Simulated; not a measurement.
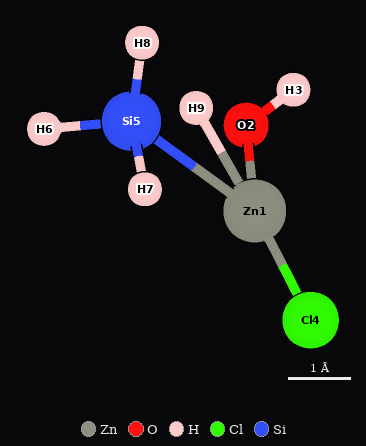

**Figure 1.** The starting structure (ball-and-stick view, seen at a tilt; atoms are numbered from 1 in the order of the input). Sticks mark near contacts. Bond lengths as drawn: Cl–Zn 2.12 Å, H–O 0.98 Å, H–Si 1.51 to 1.52 Å, H–Zn 1.95 Å, O–Zn 1.92 Å and Si–Zn 2.75 Å.

**Run report: ZnSiH5ClO, molecular dynamics (part 1 of 3)**

System: ZnSiH5ClO.
Method: RKS PBE/def2-SVP.

It belongs to a series of runs on one base structure; here: dynamics from the highest image of the converged band. Figures and captions count atoms from 1; the log counts them from 0 in places.

Input file
```yaml
crystal:
  periodic: [false, false, false]
  atoms:
    - { symbol: Zn, position_ang: [0.245069, -0.149341, -0.030154] }
    - { symbol: O, position_ang: [-0.293711, -0.420384, 1.797215] }
    - { symbol: H, position_ang: [-1.076238, 0.051734, 2.15323] }
    - { symbol: Cl, position_ang: [-0.16522, -0.233206, -2.113146] }
    - { symbol: Si, position_ang: [2.528854, 0.750369, 1.213119] }
    - { symbol: H, position_ang: [3.569883, -0.210806, 1.721838] }
    - { symbol: H, position_ang: [2.847356, 0.983153, -0.253294] }
    - { symbol: H, position_ang: [2.70879, 2.092268, 1.875393] }
    - { symbol: H, position_ang: [0.909214, 0.194614, 1.774799] }
basis:
  gaussian: { orbitals: def2-SVP }
hamiltonian:
  xc: pbe
md:
  timestep: 0.5
  n_steps: 200
  ensemble: nve
  temperature: 300.0
  initial_velocities: maxwell_boltzmann
  seed: 8612
```

Launched with:
```bash
dft run input.yaml --threads 2 --pin off --max-ram 3072MiB --backend cpu --events-out ev --progress --plain --runs-dir out
```

What the program printed
```
Engine: dft, aarch64-unknown-linux-gnu
Functional definition: PBE
  parameter kappa = 0.804
  parameter beta = 0.06672455060314922
  exchange = pbe_x(kappa = kappa, mu = beta*pi^2/3)
  correlation = pbe_c(beta = beta)
1182 factors; their error is unknown
mean field evaluation 1: about -70905.6787 eV, gradient 7.3e1 eV
mean field evaluation 2: about -70808.5123 eV, gradient 2.0e2 eV
mean field evaluation 4: about -70913.9963 eV, gradient 2.1e1 eV
mean field evaluation 8: about -70914.7805 eV, gradient 1.9e-1 eV
mean field evaluation 16: about -70914.7031 eV, gradient 7.7e-4 eV
mean field -70914.70309716 eV, -2606.0672711085 hartree, gradient 1.9e-5 eV, S^2 0.000000; 0 other end points of the search recorded, 0 dependent functions left out
the calculation of the forces begins
reference -70914.70314352 eV, -2606.0672728121 hartree; 37, 37 occupied and 69, 69 virtual orbitals, 1182 factors
md step     0: t =     0.00 fs  T =   300.0 K  F+E_penalty+E_count = -70914.70309716 eV  E_kin = 0.271446 eV  conserved = -70914.43165116 eV  (29 SCF iters)
these checks for a lower state are left out or cut short: starts, cluster_reference, orbital_swaps, neighbouring_geometries, increment
1182 factors; their error is unknown
mean field -70914.69941568 eV, -2606.0671358165 hartree, gradient 8.7e-6 eV, S^2 0.000000; 0 other end points of the search recorded, 0 dependent functions left out
the calculation of the forces begins
reference -70914.69946205 eV, -2606.0671375205 hartree; 37, 37 occupied and 69, 69 virtual orbitals, 1182 factors
md step     1: t =     0.50 fs  T =   296.0 K  F+E_penalty+E_count = -70914.69941568 eV  E_kin = 0.267811 eV  conserved = -70914.43160496 eV  (31 SCF iters)
[... from here on the SCF iterations and repeated set-up lines of each step are left out, up to the last step ...]
md step     2: t =     1.00 fs  T =   284.9 K  F+E_penalty+E_count = -70914.68926385 eV  E_kin = 0.257755 eV  conserved = -70914.43150844 eV  (31 SCF iters)
md step     3: t =     1.50 fs  T =   268.3 K  F+E_penalty+E_count = -70914.67411564 eV  E_kin = 0.242736 eV  conserved = -70914.43137958 eV  (31 SCF iters)
md step     4: t =     2.00 fs  T =   248.4 K  F+E_penalty+E_count = -70914.65597126 eV  E_kin = 0.224733 eV  conserved = -70914.43123868 eV  (31 SCF iters)
md step     5: t =     2.50 fs  T =   227.6 K  F+E_penalty+E_count = -70914.63704118 eV  E_kin = 0.205936 eV  conserved = -70914.43110480 eV  (31 SCF iters)
md step     6: t =     3.00 fs  T =   208.3 K  F+E_penalty+E_count = -70914.61943718 eV  E_kin = 0.188443 eV  conserved = -70914.43099445 eV  (31 SCF iters)
md step     7: t =     3.50 fs  T =   192.3 K  F+E_penalty+E_count = -70914.60490579 eV  E_kin = 0.173986 eV  conserved = -70914.43092017 eV  (31 SCF iters)
md step     8: t =     4.00 fs  T =   181.0 K  F+E_penalty+E_count = -70914.59463295 eV  E_kin = 0.163745 eV  conserved = -70914.43088768 eV  (30 SCF iters)
md step     9: t =     4.50 fs  T =   174.9 K  F+E_penalty+E_count = -70914.58914415 eV  E_kin = 0.158247 eV  conserved = -70914.43089703 eV  (31 SCF iters)
md step    10: t =     5.00 fs  T =   173.9 K  F+E_penalty+E_count = -70914.58829911 eV  E_kin = 0.157356 eV  conserved = -70914.43094332 eV  (31 SCF iters)
md step    11: t =     5.50 fs  T =   177.2 K  F+E_penalty+E_count = -70914.59136937 eV  E_kin = 0.160352 eV  conserved = -70914.43101761 eV  (31 SCF iters)
md step    12: t =     6.00 fs  T =   183.5 K  F+E_penalty+E_count = -70914.59717669 eV  E_kin = 0.166067 eV  conserved = -70914.43110941 eV  (31 SCF iters)
md step    13: t =     6.50 fs  T =   191.3 K  F+E_penalty+E_count = -70914.60426388 eV  E_kin = 0.173056 eV  conserved = -70914.43120767 eV  (31 SCF iters)
md step    14: t =     7.00 fs  T =   198.7 K  F+E_penalty+E_count = -70914.61107912 eV  E_kin = 0.179779 eV  conserved = -70914.43130050 eV  (31 SCF iters)
md step    15: t =     7.50 fs  T =   204.2 K  F+E_penalty+E_count = -70914.61616862 eV  E_kin = 0.184792 eV  conserved = -70914.43137706 eV  (30 SCF iters)
md step    16: t =     8.00 fs  T =   206.6 K  F+E_penalty+E_count = -70914.61836758 eV  E_kin = 0.186944 eV  conserved = -70914.43142362 eV  (30 SCF iters)
md step    17: t =     8.50 fs  T =   205.1 K  F+E_penalty+E_count = -70914.61699991 eV  E_kin = 0.185571 eV  conserved = -70914.43142906 eV  (30 SCF iters)
md step    18: t =     9.00 fs  T =   199.7 K  F+E_penalty+E_count = -70914.61205528 eV  E_kin = 0.180669 eV  conserved = -70914.43138595 eV  (30 SCF iters)
md step    19: t =     9.50 fs  T =   191.2 K  F+E_penalty+E_count = -70914.60430907 eV  E_kin = 0.173017 eV  conserved = -70914.43129165 eV  (30 SCF iters)
md step    20: t =    10.00 fs  T =   181.5 K  F+E_penalty+E_count = -70914.59533625 eV  E_kin = 0.164180 eV  conserved = -70914.43115576 eV  (30 SCF iters)
md step    21: t =    10.50 fs  T =   172.8 K  F+E_penalty+E_count = -70914.58735116 eV  E_kin = 0.156352 eV  conserved = -70914.43099933 eV  (30 SCF iters)
md step    22: t =    11.00 fs  T =   168.0 K  F+E_penalty+E_count = -70914.58286031 eV  E_kin = 0.152005 eV  conserved = -70914.43085538 eV  (30 SCF iters)
md step    23: t =    11.50 fs  T =   169.5 K  F+E_penalty+E_count = -70914.58415598 eV  E_kin = 0.153397 eV  conserved = -70914.43075913 eV  (30 SCF iters)
md step    24: t =    12.00 fs  T =   179.1 K  F+E_penalty+E_count = -70914.59277253 eV  E_kin = 0.162035 eV  conserved = -70914.43073780 eV  (30 SCF iters)
md step    25: t =    12.50 fs  T =   197.0 K  F+E_penalty+E_count = -70914.60906434 eV  E_kin = 0.178262 eV  conserved = -70914.43080248 eV  (30 SCF iters)
md step    26: t =    13.00 fs  T =   222.3 K  F+E_penalty+E_count = -70914.63204491 eV  E_kin = 0.201102 eV  conserved = -70914.43094282 eV  (30 SCF iters)
md step    27: t =    13.50 fs  T =   252.4 K  F+E_penalty+E_count = -70914.65954984 eV  E_kin = 0.228418 eV  conserved = -70914.43113152 eV  (30 SCF iters)
md step    28: t =    14.00 fs  T =   284.4 K  F+E_penalty+E_count = -70914.68866275 eV  E_kin = 0.257330 eV  conserved = -70914.43133264 eV  (30 SCF iters)
md step    29: t =    14.50 fs  T =   314.7 K  F+E_penalty+E_count = -70914.71626785 eV  E_kin = 0.284754 eV  conserved = -70914.43151342 eV  (30 SCF iters)
md step    30: t =    15.00 fs  T =   340.3 K  F+E_penalty+E_count = -70914.73956942 eV  E_kin = 0.307919 eV  conserved = -70914.43165003 eV  (29 SCF iters)
md step    31: t =    15.50 fs  T =   358.9 K  F+E_penalty+E_count = -70914.75647661 eV  E_kin = 0.324747 eV  conserved = -70914.43172943 eV  (29 SCF iters)
md step    32: t =    16.00 fs  T =   369.2 K  F+E_penalty+E_count = -70914.76582221 eV  E_kin = 0.334075 eV  conserved = -70914.43174761 eV  (29 SCF iters)
md step    33: t =    16.50 fs  T =   371.1 K  F+E_penalty+E_count = -70914.76744124 eV  E_kin = 0.335736 eV  conserved = -70914.43170475 eV  (29 SCF iters)
md step    34: t =    17.00 fs  T =   365.3 K  F+E_penalty+E_count = -70914.76216099 eV  E_kin = 0.330557 eV  conserved = -70914.43160411 eV  (28 SCF iters)
md step    35: t =    17.50 fs  T =   354.0 K  F+E_penalty+E_count = -70914.75173356 eV  E_kin = 0.320281 eV  conserved = -70914.43145273 eV  (29 SCF iters)
md step    36: t =    18.00 fs  T =   339.8 K  F+E_penalty+E_count = -70914.73871136 eV  E_kin = 0.307448 eV  conserved = -70914.43126297 eV  (30 SCF iters)
md step    37: t =    18.50 fs  T =   326.2 K  F+E_penalty+E_count = -70914.72623400 eV  E_kin = 0.295179 eV  conserved = -70914.43105493 eV  (30 SCF iters)
md step    38: t =    19.00 fs  T =   317.0 K  F+E_penalty+E_count = -70914.71768624 eV  E_kin = 0.286827 eV  conserved = -70914.43085899 eV  (30 SCF iters)
md step    39: t =    19.50 fs  T =   315.5 K  F+E_penalty+E_count = -70914.71621000 eV  E_kin = 0.285497 eV  conserved = -70914.43071336 eV  (30 SCF iters)
md step    40: t =    20.00 fs  T =   324.3 K  F+E_penalty+E_count = -70914.72411924 eV  E_kin = 0.293465 eV  conserved = -70914.43065420 eV  (29 SCF iters)
md step    41: t =    20.50 fs  T =   344.4 K  F+E_penalty+E_count = -70914.74235134 eV  E_kin = 0.311647 eV  conserved = -70914.43070474 eV  (31 SCF iters)
md step    42: t =    21.00 fs  T =   375.0 K  F+E_penalty+E_count = -70914.77012766 eV  E_kin = 0.339263 eV  conserved = -70914.43086455 eV  (31 SCF iters)
md step    43: t =    21.50 fs  T =   413.2 K  F+E_penalty+E_count = -70914.80497292 eV  E_kin = 0.373865 eV  conserved = -70914.43110788 eV  (30 SCF iters)
md step    44: t =    22.00 fs  T =   455.0 K  F+E_penalty+E_count = -70914.84312568 eV  E_kin = 0.411737 eV  conserved = -70914.43138892 eV  (31 SCF iters)
md step    45: t =    22.50 fs  T =   495.8 K  F+E_penalty+E_count = -70914.88024485 eV  E_kin = 0.448589 eV  conserved = -70914.43165596 eV  (30 SCF iters)
md step    46: t =    23.00 fs  T =   530.9 K  F+E_penalty+E_count = -70914.91221678 eV  E_kin = 0.480353 eV  conserved = -70914.43186356 eV  (31 SCF iters)
md step    47: t =    23.50 fs  T =   556.9 K  F+E_penalty+E_count = -70914.93587165 eV  E_kin = 0.503894 eV  conserved = -70914.43197769 eV  (30 SCF iters)
md step    48: t =    24.00 fs  T =   572.0 K  F+E_penalty+E_count = -70914.94949658 eV  E_kin = 0.517512 eV  conserved = -70914.43198475 eV  (30 SCF iters)
md step    49: t =    24.50 fs  T =   576.0 K  F+E_penalty+E_count = -70914.95307766 eV  E_kin = 0.521194 eV  conserved = -70914.43188360 eV  (30 SCF iters)
md step    50: t =    25.00 fs  T =   571.0 K  F+E_penalty+E_count = -70914.94829796 eV  E_kin = 0.516609 eV  conserved = -70914.43168946 eV  (30 SCF iters)
md step    51: t =    25.50 fs  T =   560.2 K  F+E_penalty+E_count = -70914.93828467 eV  E_kin = 0.506850 eV  conserved = -70914.43143418 eV  (30 SCF iters)
md step    52: t =    26.00 fs  T =   548.1 K  F+E_penalty+E_count = -70914.92711474 eV  E_kin = 0.495954 eV  conserved = -70914.43116100 eV  (31 SCF iters)
md step    53: t =    26.50 fs  T =   539.6 K  F+E_penalty+E_count = -70914.91912353 eV  E_kin = 0.488202 eV  conserved = -70914.43092112 eV  (30 SCF iters)
md step    54: t =    27.00 fs  T =   538.6 K  F+E_penalty+E_count = -70914.91810607 eV  E_kin = 0.487345 eV  conserved = -70914.43076089 eV  (29 SCF iters)
md step    55: t =    27.50 fs  T =   548.0 K  F+E_penalty+E_count = -70914.92659212 eV  E_kin = 0.495882 eV  conserved = -70914.43071031 eV  (29 SCF iters)
md step    56: t =    28.00 fs  T =   568.7 K  F+E_penalty+E_count = -70914.94538627 eV  E_kin = 0.514613 eV  conserved = -70914.43077342 eV  (29 SCF iters)
md step    57: t =    28.50 fs  T =   599.7 K  F+E_penalty+E_count = -70914.97350709 eV  E_kin = 0.542579 eV  conserved = -70914.43092826 eV  (29 SCF iters)
md step    58: t =    29.00 fs  T =   638.1 K  F+E_penalty+E_count = -70915.00852110 eV  E_kin = 0.577385 eV  conserved = -70914.43113606 eV  (29 SCF iters)
md step    59: t =    29.50 fs  T =   680.6 K  F+E_penalty+E_count = -70915.04713421 eV  E_kin = 0.615779 eV  conserved = -70914.43135519 eV  (29 SCF iters)
md step    60: t =    30.00 fs  T =   723.1 K  F+E_penalty+E_count = -70915.08584083 eV  E_kin = 0.654289 eV  conserved = -70914.43155184 eV  (30 SCF iters)
md step    61: t =    30.50 fs  T =   762.3 K  F+E_penalty+E_count = -70915.12146409 eV  E_kin = 0.689760 eV  conserved = -70914.43170409 eV  (29 SCF iters)
md step    62: t =    31.00 fs  T =   795.4 K  F+E_penalty+E_count = -70915.15151154 eV  E_kin = 0.719709 eV  conserved = -70914.43180277 eV  (29 SCF iters)
md step    63: t =    31.50 fs  T =   820.6 K  F+E_penalty+E_count = -70915.17434862 eV  E_kin = 0.742503 eV  conserved = -70914.43184560 eV  (29 SCF iters)
md step    64: t =    32.00 fs  T =   837.1 K  F+E_penalty+E_count = -70915.18925169 eV  E_kin = 0.757419 eV  conserved = -70914.43183230 eV  (29 SCF iters)
md step    65: t =    32.50 fs  T =   845.1 K  F+E_penalty+E_count = -70915.19640361 eV  E_kin = 0.764640 eV  conserved = -70914.43176355 eV  (29 SCF iters)
md step    66: t =    33.00 fs  T =   845.7 K  F+E_penalty+E_count = -70915.19686653 eV  E_kin = 0.765225 eV  conserved = -70914.43164200 eV  (29 SCF iters)
md step    67: t =    33.50 fs  T =   841.1 K  F+E_penalty+E_count = -70915.19252855 eV  E_kin = 0.761053 eV  conserved = -70914.43147573 eV  (29 SCF iters)
md step    68: t =    34.00 fs  T =   834.1 K  F+E_penalty+E_count = -70915.18596946 eV  E_kin = 0.754688 eV  conserved = -70914.43128104 eV  (29 SCF iters)
md step    69: t =    34.50 fs  T =   827.9 K  F+E_penalty+E_count = -70915.18017817 eV  E_kin = 0.749089 eV  conserved = -70914.43108934 eV  (29 SCF iters)
md step    70: t =    35.00 fs  T =   825.7 K  F+E_penalty+E_count = -70915.17806680 eV  E_kin = 0.747124 eV  conserved = -70914.43094292 eV  (29 SCF iters)
md step    71: t =    35.50 fs  T =   829.9 K  F+E_penalty+E_count = -70915.18183225 eV  E_kin = 0.750947 eV  conserved = -70914.43088500 eV  (29 SCF iters)
md step    72: t =    36.00 fs  T =   841.5 K  F+E_penalty+E_count = -70915.19231852 eV  E_kin = 0.761374 eV  conserved = -70914.43094409 eV  (29 SCF iters)
md step    73: t =    36.50 fs  T =   859.3 K  F+E_penalty+E_count = -70915.20860955 eV  E_kin = 0.777491 eV  conserved = -70914.43111886 eV  (29 SCF iters)
md step    74: t =    37.00 fs  T =   880.5 K  F+E_penalty+E_count = -70915.22805822 eV  E_kin = 0.796682 eV  conserved = -70914.43137622 eV  (29 SCF iters)
md step    75: t =    37.50 fs  T =   900.9 K  F+E_penalty+E_count = -70915.24679817 eV  E_kin = 0.815139 eV  conserved = -70914.43165963 eV  (29 SCF iters)
md step    76: t =    38.00 fs  T =   915.9 K  F+E_penalty+E_count = -70915.26060476 eV  E_kin = 0.828699 eV  conserved = -70914.43190593 eV  (29 SCF iters)
md step    77: t =    38.50 fs  T =   921.5 K  F+E_penalty+E_count = -70915.26585134 eV  E_kin = 0.833789 eV  conserved = -70914.43206201 eV  (29 SCF iters)
md step    78: t =    39.00 fs  T =   915.3 K  F+E_penalty+E_count = -70915.26031154 eV  E_kin = 0.828214 eV  conserved = -70914.43209740 eV  (29 SCF iters)
md step    79: t =    39.50 fs  T =   897.0 K  F+E_penalty+E_count = -70915.24363772 eV  E_kin = 0.811632 eV  conserved = -70914.43200555 eV  (29 SCF iters)
md step    80: t =    40.00 fs  T =   868.3 K  F+E_penalty+E_count = -70915.21746245 eV  E_kin = 0.785660 eV  conserved = -70914.43180242 eV  (29 SCF iters)
md step    81: t =    40.50 fs  T =   832.9 K  F+E_penalty+E_count = -70915.18513360 eV  E_kin = 0.753608 eV  conserved = -70914.43152517 eV  (28 SCF iters)
md step    82: t =    41.00 fs  T =   795.6 K  F+E_penalty+E_count = -70915.15112593 eV  E_kin = 0.719899 eV  conserved = -70914.43122653 eV  (29 SCF iters)
md step    83: t =    41.50 fs  T =   761.8 K  F+E_penalty+E_count = -70915.12021849 eV  E_kin = 0.689254 eV  conserved = -70914.43096419 eV  (29 SCF iters)
md step    84: t =    42.00 fs  T =   735.8 K  F+E_penalty+E_count = -70915.09659106 eV  E_kin = 0.665803 eV  conserved = -70914.43078835 eV  (29 SCF iters)
md step    85: t =    42.50 fs  T =   720.9 K  F+E_penalty+E_count = -70915.08304318 eV  E_kin = 0.652316 eV  conserved = -70914.43072736 eV  (29 SCF iters)
md step    86: t =    43.00 fs  T =   718.1 K  F+E_penalty+E_count = -70915.08054481 eV  E_kin = 0.649764 eV  conserved = -70914.43078123 eV  (29 SCF iters)
md step    87: t =    43.50 fs  T =   726.4 K  F+E_penalty+E_count = -70915.08822874 eV  E_kin = 0.657305 eV  conserved = -70914.43092406 eV  (29 SCF iters)
md step    88: t =    44.00 fs  T =   743.4 K  F+E_penalty+E_count = -70915.10378567 eV  E_kin = 0.672671 eV  conserved = -70914.43111476 eV  (29 SCF iters)
md step    89: t =    44.50 fs  T =   765.7 K  F+E_penalty+E_count = -70915.12409189 eV  E_kin = 0.692780 eV  conserved = -70914.43131214 eV  (29 SCF iters)
md step    90: t =    45.00 fs  T =   789.5 K  F+E_penalty+E_count = -70915.14585161 eV  E_kin = 0.714364 eV  conserved = -70914.43148799 eV  (29 SCF iters)
```

Time and hardware: the PBE/def2-SVP dynamics run behind this (9 atoms in its input) took 7.2 min on 2 threads of Arm Neoverse V1, with a peak memory of 0.19 GiB. The host was shared, and the program was a development build.
